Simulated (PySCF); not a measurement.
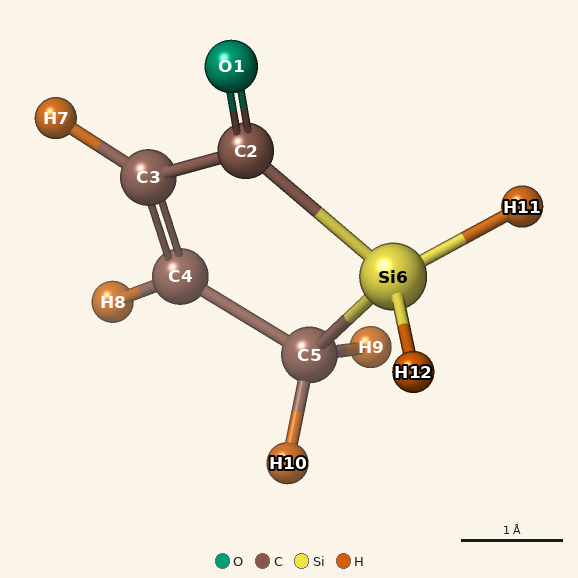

Orthographic view. Depth is shown by fading: the farther an atom, the more it takes the colour of the background. The computed structure is the end point of a PBE0-D3(BJ)/def2-SVP optimisation. No frequency run is at hand to confirm it as a minimum.

Write a Z-matrix (Å, degrees) in the order of the atom numbers, with these reference atoms: 2 to 1; 3 to 2, 1; 4 to 3, 2, 1; 5 to 4, 3, 2; 6 to 5, 4, 3; 7 to 3, 4, 5; 8 to 4, 3, 7; 9 to 5, 4, 8; 10 to 5, 9, 4; 11 to 6, 5, 9; 12 to 6, 11, 5.

```
O  
C    1   1.210
C    2   1.483   1   124.9
C    3   1.347   2   116.7   1  -179.2
C    4   1.507   3   120.9   2    -0.1
Si   5   1.899   4   103.9   3    -0.8
H    3   1.094   4   123.6   5  -179.8
H    4   1.097   3   120.6   7     0.1
H    5   1.103   4   110.4   8    57.5
H    5   1.104   9   105.7   4   119.3
H    6   1.492   5   113.4   9     5.2
H    6   1.491  11   110.0   5   129.1
```

Cost: the PBE0-D3(BJ)/def2-SVP geometry optimisation behind this (12 atoms in its input) took 57 s on one thread of Arm Neoverse V2, with a peak memory of 0.52 GiB. The host was shared with other jobs, which can slow a run.
